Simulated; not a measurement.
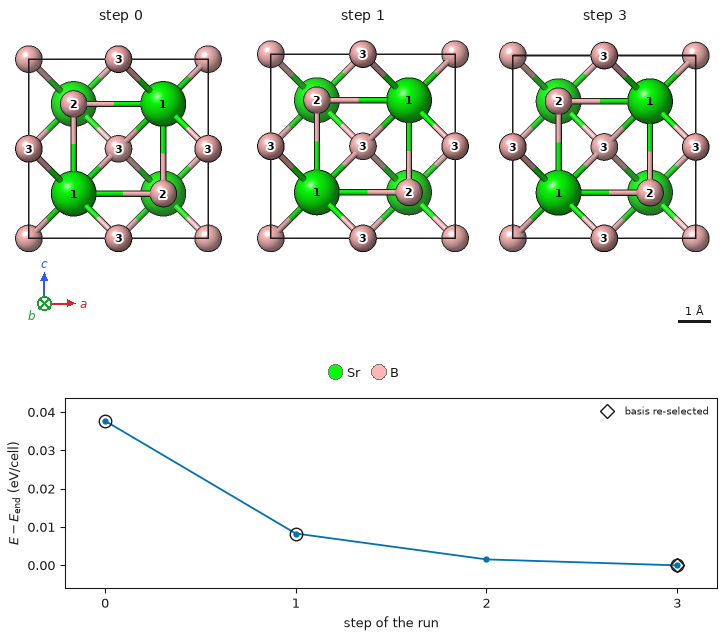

Frames of a relaxation of solid SrB2 (a generated structure, set up in F-43m) (coarse preliminary run), marked on the history of the run. Style: ball-and-stick. Shown: the conventional cell (4 times the calculation's cell), along the b axis. Lengths and directions refer to the drawn axes.

All numbers below come from an electronic-structure code, DFT PBE, scalar-relativistic, plane waves, PAW. Settings: plane-wave cutoff 420 eV; k-point mesh 6 × 6 × 6; occupations gaussian; smearing width 0.1 eV; no spin polarisation; cell and atoms relaxed; force threshold 0.04 eV/Å; at most 70 steps.

What happens along the run?

Answer. After 2 accepted moves (3 points after the start) the energy has fallen by 37.7 meV per cell of the calculation. All forces vanish by symmetry, so only the cell relaxes. The pressure goes from 4.61 to −0.12 GPa. The SCF was repeated once at an unchanged geometry on a basis and grid sized afresh for the cell, which shifted the energy by 1.6 meV per cell of the calculation at most. No atom moves by more than 0.005 Å relative to the cell. The volume changes by +6.2 %, with a = b = c 5.686 → 5.801 Å (+2.0 %). Near-neighbour distances that change, for instance: Sr1–B2 2.843 → 2.901 Å, Sr1–B3 2.462 → 2.512 Å. The space group stays F-43m (No. 216). Energy changes below include the shifts from bases selected anew. From step 0 to 1: volume +8.6 %, energy −29.4 meV per cell of the calculation. From step 1 to 3: volume −2.2 %, energy −8.3 meV per cell of the calculation.

```csv
step,"E − E(0), meV/atom","pressure, GPa","volume, Å³/atom",note
0,0.00,4.61,15.318,
1,-9.80,-1.64,16.636,
2,-12.06,-0.16,16.268,
3,-12.57,-0.12,16.268,"same geometry, new basis"
```

The PBE cell relaxation behind this (3 atoms in its input) took 3.6 s (wall time) on one thread of Intel Xeon Platinum 8488C (Sapphire Rapids), with a peak memory of 0.36 GiB. Launch command: `dft run input.yaml --threads 1 --pin off --max-ram 2560MiB --backend cpu --events-out ev --progress --plain --runs-dir out`. The host was shared with other jobs. The program was a development build.
